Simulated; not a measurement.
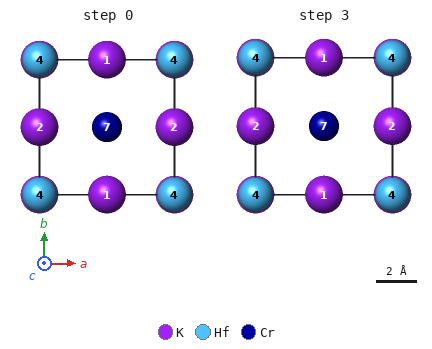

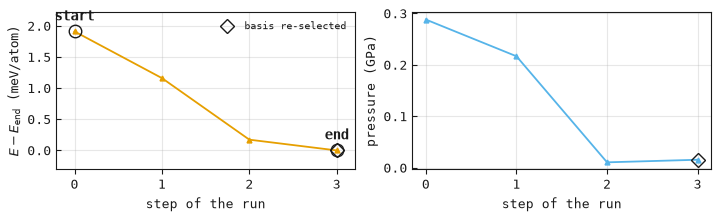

First and last geometry of a relaxation of crystalline K3HfCr3 (built on the Ca3PCl3 type), with the history of the run. The picture is a spheres-only view of the cell of the calculation, seen along the c axis.

Case: Ca3PCl3 type (Pm-3m, No. 221).

Level of theory: DFT PBE, scalar-relativistic, plane waves, PAW. Settings: plane-wave cutoff 420 eV; k-point mesh 6 × 6 × 6; occupations gaussian; smearing width 0.1 eV; collinear spin; cell and atoms relaxed; force threshold 0.01 eV/Å; at most 80 steps.

### Read the history and describe the run.

It converged. No atom moves by more than 0.005 Å relative to the cell. Cell: a = b = c 6.868 → 6.970 Å (+1.5 %). Volume +4.5 %. Near-neighbour distances that change, for instance: Hf–K 3.434 → 3.485 Å, Cr–K 3.434 → 3.485 Å. The space group stays Pm-3m (No. 221). After 2 accepted moves (3 points after the start) the energy has fallen by 1.9 meV per atom. All forces vanish by symmetry, so only the cell relaxes. The pressure goes from 0.29 to 0.02 GPa. At 1 point the geometry stayed and the basis and grid were re-selected for the new cell (energy shift of 0.2 meV per atom at most each time). Cost: 7.2 min on 1 thread of Arm Neoverse V1, on a shared host, peak memory 1 GiB.
